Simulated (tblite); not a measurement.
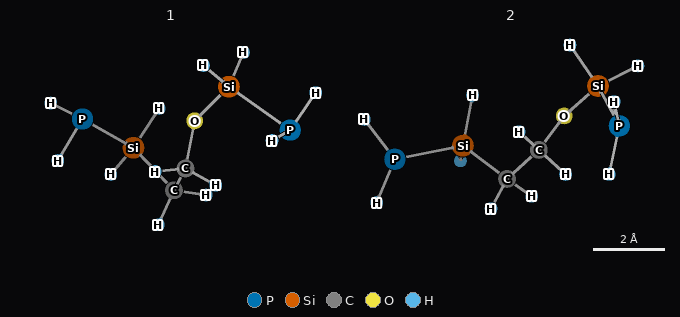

Two geometries of C$_{2}$H$_{12}$OP$_{2}$Si$_{2}$, drawn at one scale. One is the start of a relaxation, the other its converged end. The picture is a ball-and-stick view, seen at a tilt.

Computed with GFN2-xTB geometry optimisation, gas phase (tblite 0.8.0). 

> Which geometry has the lower energy?

Structure 1 is the relaxed one. The atom that moves furthest after the best rigid fit is an H atom (1.84 Å). Largest moves by element: H 1.84 Å, P 1.41 Å, O 1.09 Å, Si 0.93 Å, C 0.68 Å. Some distances before and after: O–Si 1.706 → 1.621 Å, C–Si 1.827 → 1.910 Å, P–Si 2.172 → 2.250 Å, H–P 1.454 → 1.384 Å. Bond angles that change, for instance: H–P–H 116.4° → 92.4°, Si–P–H 117.2° → 96.1°, H–P–H 112.6° → 91.9°. Among other motions, groups turn about C–Si by about 60°, C–O by about 35°. The energy falls by 2.158 eV in 193 geometry steps.

Run time: the GFN2-xTB geometry optimisation behind this (19 atoms in its input) needed 3.3 s (wall time) on one thread of Arm Neoverse N1, with a peak memory of 0.18 GiB. The host was shared with other jobs, which can slow a run.
